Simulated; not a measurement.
# 1T-MnBr2 monolayer in a perpendicular field

What dipole does a perpendicular field induce in the 1T-MnBr2 monolayer, and does the gap follow? A positive field points along +c.

Method: plane-wave DFT, PBE-D3(BJ), built-in PAW.

## Step 1: Starting point

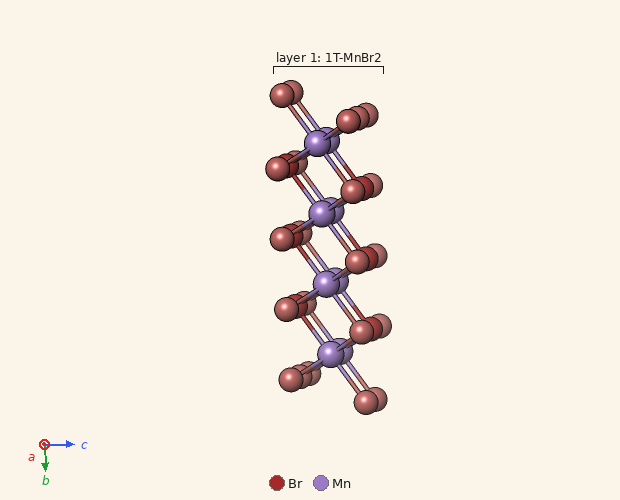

The starting structure, seen from the side, with the c axis across the page (bromine red, manganese light purple). 1×3×1 cells are drawn. Some periodic images of atoms are drawn too.

The cell holds 3 atoms: 2 Br and 1 Mn. Cell: a = 3.534 Å, b = 3.534 Å, c = 37.027 Å, α = 90.0°, β = 90.0°, γ = 120.0°. Vacuum lies along c.

## Step 2: Relaxing the slab

The starting cell is a guess, so the in-plane lattice and the atoms are relaxed first, with the slab cut off from its images along the normal.

The input, input.yaml:

```yaml
crystal:
  lattice:
    - [3.534353, 0.0, 0.0]
    - [-1.7671765, 3.0608394839, 0.0]
    - [0.0, 0.0, 37.026718713]
  atoms:
    - { symbol: Br, position: [0.6666666667, 0.3333333333, 0.4591279106] }
    - { symbol: Mn, position: [0.0, 0.0, 0.5], spin: 4.0 }
    - { symbol: Br, position: [0.3333333333, 0.6666666667, 0.5408720894] }
  periodic: [true, true, false]
magnetization:
  spin_polarized: true
kpoints:
  mp_grid: { grid: [12, 12, 1] }
hamiltonian:
  xc: pbe
  dispersion: d3bj
scf:
  occupations: { method: fermi_dirac, width: 0.05 }
  convergence: { dr2_threshold: 1.0e-09 }
relax:
  f_tol: 0.004
  max_steps: 90
  cell: {}
output:
  write_potential: true
  write_density: true
  volumetric_format: npy
```

Command:

```console
dft run input.yaml --threads 2 --pin off --max-ram 3072MiB --backend cpu --events-out ev --progress --plain --runs-dir out
```

Numbers of over 12 decimals in the logs are rounded to 6 here.

The log of the run:

```text
Warning: relax.cell: scf.convergence.dr2_threshold = 1e-9 eV is looser than the 1.76787349071e-10 eV advised for a relaxation that steers and ends on the stress (1e-10 eV for each atom of the cell: 3, times the square of relax.cell.stress_2d_tol = 0.05 N/m over 13.0 Å (the atoms' height at the walk's start and 5 Å past either face), 3.838e-2 GPa, over a crystal's default 0.05). What an SCF threshold leaves in a stress goes as its square root, and in the free energy as the threshold itself, and one threshold admits the most on a small cell: [figures from the program's tests cut] Set scf.convergence.dr2_threshold to 1.76787349071e-10 eV or tighter. [rest of the remark cut]
Engine: dft, x86_64-unknown-linux-gnu
Pseudopotentials: kind: paw
Pseudopotential: Br, paw, valence charge 7, recommended cutoff 420 eV (normal), Br.paw
Pseudopotential: Mn, paw, valence charge 15, recommended cutoff 420 eV (normal), Mn.paw
Functional definition: PBE
  parameter kappa = 0.804
  parameter beta = 0.066725
  exchange = pbe_x(kappa = kappa, mu = beta*pi^2/3)
  correlation = pbe_c(beta = beta)
Crystal: 3 atoms, lattice volume = 400.558 Å³
Basis set: ecut = 420 eV, 7749 PW (Γ), exchange–correlation on 48×48×500 points (8 copies of the dense FFT grid, shifted against one another)
Bands: 21, of which v1, the nominal top of the filled ones, is band 15 counted from 1 (14 counted from 0)
Symmetry: 12 space group operations
Space group: P-3m1 (ITA 164), of the structure as read, at distance tolerance 7.4e-5 Å
Magnetic group: BNS 164.85 (UNI 1315), of the structure as read, at distance tolerance 7.4e-5 Å
k-points: 19 of 144
Non-local potential: Br, projectors of the file, l = 0: 2, l = 1: 2, l = 2: 2
Non-local potential: Mn, projectors of the file, l = 0: 3, l = 1: 2, l = 2: 3, l = 3: 1
PAW form: soft (Blöchl's): semilocal exchange-correlation on the pseudo side does not see the compensation charge
PAW one-centre angular grid: Br, 110 points (default); XC on 64 Gauss nodes
PAW one-centre angular grid: Mn, 590 points (default); XC on 64 Gauss nodes
Initial density: superposition of atomic densities (neutral atoms: chi_scale 0, normalization atom)
Starting moments: Σ|m| = 4 μB on 1 of 3 sites
Initial wavefunctions: pseudopotential atomic-orbital guess
Functional: x = pbe(κ = 0.804, μ = 0.219515), c = pbe(β = 0.066725)
iter 1 solved again at ethr=1.90e-3 eV; its pass at ethr=3.10e-3 eV (dr2=5.51e-1 eV) is discarded
SCF iter   1: F=—  HF=-9466.739563 eV  |F-HF|=—  |Δ(HF+E_count)|=         —  Δρ=1.89e-2 (↑1.89e-2 ↓1.00e-2)  dr2=5.51e-1  dr2_m=6.95e-1  M=4.883 μB ∫|m|=4.884 μB  β_m=0.30  ethr=1.90e-3  ⟨swp⟩=1.1  Hψ=9498  notcnv=0
Mixer restart at iter 1: flushing history
preconditioner: auto → LDOS  [metal: Δε(μ)=0.102 eV  Ē_g=10.028 eV  σ=0.050 eV  W_gap=0.39  n_scr=20 (ndim 8)  ℏωp=8.5 eV  f_vac=0.806  D(μ)=1.57/eV (n_scr^D=8)]
spin=Collinear: LDOS preconditioning applied to the charge; magnetization (m = ρ↑ − ρ↓) channel mixes plain (no charge-response kernel on spin).
SCF iter   2: F=—  HF=-9467.131919 eV  |F-HF|=—  |Δ(HF+E_count)|=   3.92e-1  Δρ=1.24e-2 (↑1.24e-2 ↓8.53e-3)  dr2=1.50e-1  dr2_m=3.72e-1  M=4.962 μB ∫|m|=4.963 μB  β_m=0.59  ethr=1.90e-3  ⟨swp⟩=4.5  Hψ=1786  notcnv=0  defer=10
SCF iter   3: F=—  HF=-9467.665187 eV  |F-HF|=—  |Δ(HF+E_count)|=         —  Δρ=1.30e-3 (↑6.31e-4 ↓1.30e-3)  dr2=1.36e-2  dr2_m=1.13e-3  M=5.000 μB ∫|m|=5.001 μB  β_m=0.59  ethr=5.17e-4  ⟨swp⟩=4.6  Hψ=2322  notcnv=0  defer=21
SCF iter   4: F=—  HF=-9467.671675 eV  |F-HF|=—  |Δ(HF+E_count)|=   6.49e-3  Δρ=7.85e-4 (↑7.85e-4 ↓3.24e-4)  dr2=4.58e-3  dr2_m=7.74e-4  M=5.000 μB ∫|m|=5.001 μB  β_m=0.51  ethr=4.67e-5  ⟨swp⟩=2.9  Hψ=1938  notcnv=0  defer=48
SCF iter   5: F=—  HF=-9467.672122 eV  |F-HF|=—  |Δ(HF+E_count)|=   4.48e-4  Δρ=2.33e-4 (↑2.11e-4 ↓2.33e-4)  dr2=1.75e-4  dr2_m=1.34e-4  M=5.000 μB ∫|m|=5.001 μB  β_m=0.58  ethr=1.58e-5  ⟨swp⟩=2.8  Hψ=1488  notcnv=0  defer=48
SCF iter   6: F=—  HF=-9467.673006 eV  |F-HF|=—  |Δ(HF+E_count)|=   8.83e-4  Δρ=8.85e-5 (↑8.85e-5 ↓6.45e-5)  dr2=1.54e-5  dr2_m=1.80e-5  M=5.000 μB ∫|m|=5.001 μB  β_m=0.77  ethr=6.03e-7  ⟨swp⟩=2.9  Hψ=1656  notcnv=0  defer=48
SCF iter   7: F=—  HF=-9467.673054 eV  |F-HF|=—  |Δ(HF+E_count)|=   4.80e-5  Δρ=3.33e-5 (↑3.33e-5 ↓1.75e-5)  dr2=5.67e-6  dr2_m=1.61e-6  M=5.000 μB ∫|m|=5.001 μB  β_m=0.68  ethr=5.31e-8  ⟨swp⟩=3.3  Hψ=1878  notcnv=0  defer=48
SCF iter   8: F=—  HF=-9467.673053 eV  |F-HF|=—  |Δ(HF+E_count)|=   7.09e-7  Δρ=1.39e-5 (↑1.39e-5 ↓5.73e-6)  dr2=9.43e-7  dr2_m=2.38e-7  M=5.000 μB ∫|m|=5.001 μB  β_m=0.79  ethr=1.95e-8  ⟨swp⟩=2.4  Hψ=1250  notcnv=0  defer=48
SCF iter   9: F=—  HF=-9467.673053 eV  |F-HF|=—  |Δ(HF+E_count)|=   5.35e-8  Δρ=1.79e-6 (↑1.79e-6 ↓1.31e-6)  dr2=3.92e-9  dr2_m=7.98e-9  M=5.000 μB ∫|m|=5.001 μB  β_m=0.83  ethr=3.25e-9  ⟨swp⟩=2.8  Hψ=1514  notcnv=0  defer=48
SCF iter  10: F=—  HF=-9467.673053 eV  |F-HF|=—  |Δ(HF+E_count)|=   2.83e-8  Δρ=2.76e-7 (↑2.76e-7 ↓1.68e-7)  dr2=1.33e-10  dr2_m=1.14e-10  M=5.000 μB ∫|m|=5.001 μB  β_m=0.84  ethr=1.35e-11  ⟨swp⟩=3.6  Hψ=1830  notcnv=0  defer=48
SCF iter  11: F=-9467.673053 eV  HF=-9467.673053 eV  |F-HF|=6.91e-11  |Δ(HF+E_count)|=  1.69e-10  Δρ=3.33e-8 (↑3.33e-8 ↓3.08e-8)  dr2=2.05e-11  dr2_m=9.67e-13  M=5.000 μB ∫|m|=5.001 μB  ethr=1.00e-12  ⟨swp⟩=7.7  Hψ=5444  notcnv=0
WARN: dispersion: an atom stands within reach of a switch of its C6 between two reference coordination numbers of its element: through that C6 alone, e_disp changes by 0.025 eV or more while the distances to its neighbours run over a stretch of 0.05 Å that contains this geometry (sites counted from 0 in the run's list of atoms or, in a supercell that it derives, in that cell's: here a list of 3) — site 1 (Mn): coordination number 5.875 (about 5.68 to 6.07 with every neighbour 0.05 Å farther or nearer), switch near 5.763 between the references 9.885 (weight 1.00) and 1.641 (weight 0.00), e_disp changing by some 0.16 eV. [rest of the remark cut]
SCF 1 converged in 11 iterations: F = -9467.673053 eV  dr2 = 2.05e-11
  greatest PAW one-centre occupation: 1.004 electrons in one spin orbital (limit 2), on the Mn atom at site 1 (counted from 0), in its partial waves of l = 1
relax step   1: F+E_penalty+E_count = -9467.67305300 eV  Δ(F+E_penalty+E_count) = +0.000e0 eV  max|allowed force component| = 1.112e0 eV/Å  Δτ_max = 0.0000 Å  P = +7.635 N/m  Ω = 400.558 Å³  fix = [c, alpha, beta]  reactions: c +0.000 N/m  (11 SCF iters, accepted)
Crystal: 3 atoms, lattice volume = 434.288 Å³
[...]
relax step   4: F+E_penalty+E_count = -9468.20588530 eV  Δ(F+E_penalty+E_count) = -2.055e-3 eV  max|allowed force component| = 1.042e-2 eV/Å  Δτ_max = 0.0098 Å  P = +0.063 N/m  Ω = 466.698 Å³  energy of the carried Pulay correction = -2.140e-3 eV  fix = [c, alpha, beta]  reactions: c +0.000 N/m  (8 SCF iters, accepted)
[...]
relax step   5: F+E_penalty+E_count = -9468.20591009 eV  Δ(F+E_penalty+E_count) = -2.479e-5 eV  max|allowed force component| = 1.625e-3 eV/Å  Δτ_max = 0.0007 Å  P = +0.003 N/m  Ω = 467.405 Å³  energy of the carried Pulay correction = -2.161e-3 eV  fix = [c, alpha, beta]  reactions: c +0.000 N/m  (7 SCF iters, accepted)
Basis set: ecut = 420 eV, 9123 PW (Γ), exchange–correlation on 54×54×500 points (8 copies of the dense FFT grid, shifted against one another)
Initial wavefunctions: pseudopotential atomic-orbital guess (no wavefunctions were taken with the density)
iter 1 solved again at ethr=2.74e-6 eV; its pass at ethr=3.10e-3 eV (dr2=7.95e-4 eV) is discarded
SCF iter   1: F=—  HF=-9468.208513 eV  |F-HF|=—  |Δ(HF+E_count)|=         —  Δρ=6.36e-5 (↑4.31e-5 ↓6.36e-5)  dr2=6.22e-6  dr2_m=3.52e-6  M=5.000 μB ∫|m|=5.001 μB  β_m=0.65  ethr=2.74e-6  ⟨swp⟩=4.5  Hψ=10400  notcnv=0
eigensolver tolerance schedule: the retry pair's looser diagonalisation over-reported the residual by 126.83 of it (diagonalisation noise at 0.13 of the residual, at the tolerance the schedule requests for it); recorded, not acted on — ethr = c·dr2/N_el stays at c = 1.0e-1
preconditioner: auto → Resta (q_TF=auto, 1.717 Å⁻¹)  ε∞=1.7  [insulator: Δε(μ)=1.460 eV  Ē_g=9.647 eV  σ=0.050 eV  W_gap=1.00  n_scr=20 (ndim 8)  ℏωp=7.9 eV  f_vac=0.810  D(μ)=0.00/eV (n_scr^D=0)  ε∞_Penn≈1.7  vacuum switching on, ρ_ref=6.7e-3 e/Å³]
spin=Collinear: Resta preconditioning applied to the charge; magnetization (m = ρ↑ − ρ↓) channel mixes plain (no charge-response kernel on spin).
SCF iter   2: F=—  HF=-9468.208505 eV  |F-HF|=—  |Δ(HF+E_count)|=   7.57e-6  Δρ=2.14e-5 (↑1.80e-5 ↓2.14e-5)  dr2=1.02e-6  dr2_m=6.75e-7  M=5.000 μB ∫|m|=5.001 μB  β_m=0.63  ethr=2.15e-8  ⟨swp⟩=3.2  Hψ=1719  notcnv=0
SCF iter   3: F=—  HF=-9468.208510 eV  |F-HF|=—  |Δ(HF+E_count)|=   4.25e-6  Δρ=1.19e-5 (↑1.19e-5 ↓4.92e-6)  dr2=5.98e-7  dr2_m=1.15e-7  M=5.000 μB ∫|m|=5.001 μB  β_m=0.53  ethr=3.50e-9  ⟨swp⟩=2.6  Hψ=1479  notcnv=0
SCF iter   4: F=—  HF=-9468.208509 eV  |F-HF|=—  |Δ(HF+E_count)|=   2.46e-7  Δρ=2.72e-6 (↑1.34e-6 ↓2.72e-6)  dr2=3.31e-8  dr2_m=1.36e-8  M=5.000 μB ∫|m|=5.001 μB  β_m=0.77  ethr=2.06e-9  ⟨swp⟩=2.4  Hψ=1451  notcnv=0
SCF iter   5: F=—  HF=-9468.208510 eV  |F-HF|=—  |Δ(HF+E_count)|=   3.61e-7  Δρ=1.49e-6 (↑1.49e-6 ↓6.83e-7)  dr2=7.28e-9  dr2_m=3.93e-9  M=5.000 μB ∫|m|=5.001 μB  β_m=0.75  ethr=1.14e-10  ⟨swp⟩=2.9  Hψ=1573  notcnv=0
SCF iter   6: F=—  HF=-9468.208510 eV  |F-HF|=—  |Δ(HF+E_count)|=   3.70e-9  Δρ=2.87e-7 (↑2.87e-7 ↓1.22e-7)  dr2=1.31e-9  dr2_m=8.38e-11  M=5.000 μB ∫|m|=5.001 μB  β_m=0.75  ethr=2.51e-11  ⟨swp⟩=3.1  Hψ=1501  notcnv=0
SCF iter   7: F=—  HF=-9468.208510 eV  |F-HF|=—  |Δ(HF+E_count)|=  7.66e-10  Δρ=6.39e-8 (↑6.39e-8 ↓2.29e-8)  dr2=2.65e-11  dr2_m=4.19e-12  M=5.000 μB ∫|m|=5.001 μB  β_m=0.77  ethr=4.53e-12  ⟨swp⟩=2.6  Hψ=1275  notcnv=0
SCF iter   8: F=-9468.208510 eV  HF=-9468.208510 eV  |F-HF|=1.82e-11  |Δ(HF+E_count)|=  2.24e-10  Δρ=2.48e-8 (↑4.23e-9 ↓2.48e-8)  dr2=4.31e-12  dr2_m=6.42e-13  M=5.000 μB ∫|m|=5.001 μB  ethr=1.00e-12  ⟨swp⟩=10.6  Hψ=5562  notcnv=0
SCF 6 converged in 8 iterations: F = -9468.208510 eV  dr2 = 4.31e-12
relax step   6: F+E_penalty+E_count = -9468.20850979 eV  Δ(F+E_penalty+E_count) = -2.600e-3 eV  max|allowed force component| = 1.918e-3 eV/Å  Δτ_max = 0.0000 Å  P = +0.040 N/m  Ω = 467.405 Å³  fix = [c, alpha, beta]  reactions: c +0.000 N/m  stress off target by 3.99e-2 N/m on what of the cell is left free  SCF on the basis re-selected at this cell (its energy is not comparable with the rows above)  (8 SCF iters)
basis re-selected at this cell: Δ(F+E_penalty+E_count) = -2.600e-3 eV, ΔP = +0.037 N/m vs the last step (what re-selecting the basis moved, of the pressure what is left beyond the Pulay correction that the steps carried, after the strain that the cell walked since its last selection, with what the two solves' SCF thresholds leave and, on support functions, any second-order correction that the steps lacked; it is no measure of the basis error at this ecutwfc). The dense FFT grid was sized anew with the basis: this SCF ran on 27×27×250 points, the steps before it on 24×24×250, so part of this shift can come from that change (see relax.cell in the input reference). [rest of the remark cut]
WARN: The output density's exchange-correlation potential varies sharply where the density is thin. Do not read a vacuum level from v_tot or v_xc, or from such a field of the output density. On a cell that repeats whose density bears no net charge and no dipole along the vacuum's axis use v_es (v_loc + v_h of the components); under efield.dipole_correction with no amplitude use v_es + v_field, which holds any externa [...]
SCF converged after 8 iterations
Magnetization: 5.0000 μB (17.0000 up, 12.0000 down)
Absolute magnetization: 5.0002 μB (∫|ρ↑−ρ↓|, with the PAW one-centre terms)
Spin contamination: 0.0076 ħ² per cell (⟨S²⟩ above its minimum at these occupations)
Per-site moments (μB) at R_I (Å): [(0.111497, 1.106120), (4.413594, 1.106120), (0.111497, 1.106120)]
Free energy (F): -9468.208510 eV
Harris-Foulkes:  -9468.208510 eV  (|F-HF|=1.82e-11)
Internal energy: -9468.208510 eV  (E = F + TS)
E sigma→0 (E₀):  -9468.208510 eV
Entropy (-TS):   -0.000000 eV (-0.000 meV/atom)
Fermi energy:    -5.161550 eV
--- Per-component energies (eV) ---
  E_band       = -716.377304
  E_kinetic    = 564.873143
  E_local      = -50664.581461  (includes V_loc(G=0)·N_el)
  E_nonlocal   = 394.963185
  E_hartree    = 24835.153298
  E_xc         = -638.761184
  E_vxc        = -347.384125  (∫ρ·V_xc dr)
  E_paw        = -5801.740868  (= ΣΔE_a)
  E_vpaw       = -334.554448  (= ΣTr[D̂ρ^β])
  E_aug_tail   = -0.000010  (compensation charges beyond the density's cutoff)
  E_ewald      = 21842.530744
  E_disp       = -0.645356  (pairwise vdW)
  E_smearing   = -0.000000  (= −TS)
  E_closure    = -0.000000  (closes the sum)
  Σ components = -9468.208510   (vs F -9468.208510, Δ=0.00e0)
--- Forces (eV/Å), atoms counted from 1 ---
  atom   1  Br     0.00000000    -0.00000000     0.00191840
  atom   2  Mn    -0.00000000     0.00000000     0.00000000
  atom   3  Br    -0.00000000     0.00000000    -0.00191840
  max |Σ_I F_I| component: 1.85e-17 eV/Å
--- 2D stress c σ (N/m, compression-positive) ---
        0.039917       0.000000      -0.000000
        0.000000       0.039917      -0.000000
       -0.000000      -0.000000       0.000000
  P = ½ c Tr σ = 0.0399 N/m
--- Band table (eV; the first three rows and the last of 38) ---
  k-point 0 ↑: bands = [... 11 lower, -7.9840, -7.8253, -7.3986, -7.3986, -5.8857, -5.8857, -2.6250, -1.2819, ... 2 higher]
  k-point 1 ↑: bands = [... 11 lower, -7.9649, -7.9123, -7.3939, -7.3778, -6.0815, -5.9201, -2.3617, -0.9653, ... 2 higher]
  k-point 2 ↑: bands = [... 11 lower, -8.0570, -7.8311, -7.4169, -7.3784, -6.4274, -5.9890, -1.7720, -0.4550, ... 2 higher]
  k-point 18 ↓: bands = [... 11 lower, -8.3241, -3.8205, -3.6639, -3.6639, -3.0755, -3.0755, 0.1162, 1.4005, ... 2 higher]
  the weakly bound empty levels are not read free of the cell's end (no_gap_told)
--- Relaxed structure (5 steps of the walk, 5 accepted, 1 SCFs on fresh bases) ---
  F+E_penalty+E_count = -9468.20850979 eV   max|allowed force component| = 1.918e-3 eV/Å   (the final SCF, on the basis selected at the relaxed cell)
  cell:  # Å, volume = 467.4045 Å³
    - [3.817891, 0.0, 0]
    - [-1.908945, 3.306391, 0]
    - [0, 0, 37.026718713]
  atoms:
    - { symbol: Br, position: [0.666667, 0.333333, 0.458760] }
    - { symbol: Mn, position: [0, 0, 0.500000] }
    - { symbol: Br, position: [0.333333, 0.666667, 0.541240] }
```

The job ended after 20 s (2 threads of AMD EPYC 9R45, shared host; peak memory 0.92 GiB; 38 s of CPU time).

Relaxation path:

```
step  energy less that of the first step (eV)  largest force component (eV/Å)  volume (Å³)
   1                                   0.0000                          1.1118       400.56
   2                                  -0.4803                          0.1270       434.29
   3                                  -0.5308                          0.0204       460.32
   4                                  -0.5328                          0.0104       466.70
   5                                  -0.5329                          0.0016       467.40
  6*                                  -0.5355                          0.0019       467.40
```

Relaxation steps marked * repeat the geometry before them on a plane-wave basis chosen anew for their cell, so energy and pressure can jump there.

The run keeps the 12 symmetry operations that it works with, so distortions that break them were not tested.

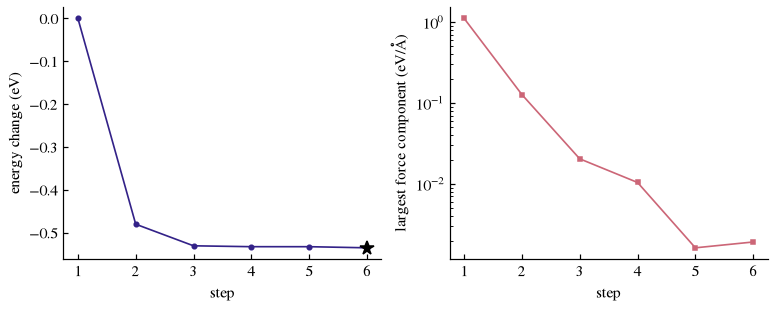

Energy and largest force along the relaxation. Stars mark steps on a basis chosen anew.

```
cell as run  before  after  change
      a (Å)   3.534  3.818  +8.0 %
      b (Å)   3.534  3.818  +8.0 %
```

The atoms that moved most (Å, along periodic axes as changes of fractional coordinates times the final cell, across vacuum about the mean position):

```
atom     dx     dy      dz  length
 Br1  0.000  0.000  -0.014   0.014
 Br3  0.000  0.000   0.014   0.014
```

The relaxed structure:

```cif
data_structure
_symmetry_space_group_name_H-M 'P 1'
_symmetry_Int_Tables_number 1
_cell_length_a 3.8179
_cell_length_b 3.8179
_cell_length_c 37.0267
_cell_angle_alpha 90.000
_cell_angle_beta 90.000
_cell_angle_gamma 120.000
_cell_volume 467.40
loop_
_atom_site_label
_atom_site_type_symbol
_atom_site_fract_x
_atom_site_fract_y
_atom_site_fract_z
_atom_site_occupancy
Br1 Br 0.66667 0.33333 0.45876 1
Mn2 Mn 0.00000 0.00000 0.50000 1
Br3 Br 0.33333 0.66667 0.54124 1
```

Numbers from this step:

```
total moment : 5.000 μB
site moments : 0.1115, 4.414, 0.1115 μB
```

Site moment by atom:

```
atom  site moment (μB)
 Br1              0.11
 Mn2              4.41
 Br3              0.11
```

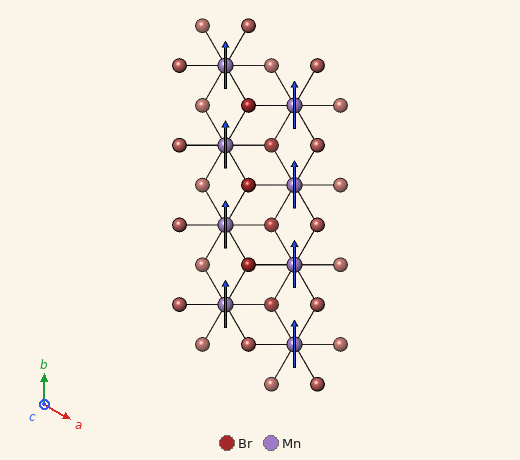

Site moment as arrows, the longest 4.41 μB. Up and down stand for the sign. Arrows give size and sign along the axis of quantisation, drawn up and down the page. 1×3×1 cells are drawn. Some periodic images of atoms are drawn too.

The lattice constant a goes from 3.534 to 3.818 Å.

(Continued in part 2 of 2.)

[Logs are printed without paths, hosts, clocks, repeated set-up lines and the standing remarks that a program may print on its own settings, such as how far it seeks lower states.]

[Hosts, paths, dates, database ids (printed as entryN), source tags and the programs' standing remarks are cut or masked in the printed files.]

[Maps of the electrostatic potential energy from the program leave out the sawtooth potential of an applied field or a dipole correction, so their vacuum need not be flat; planar profiles and work functions include it.]
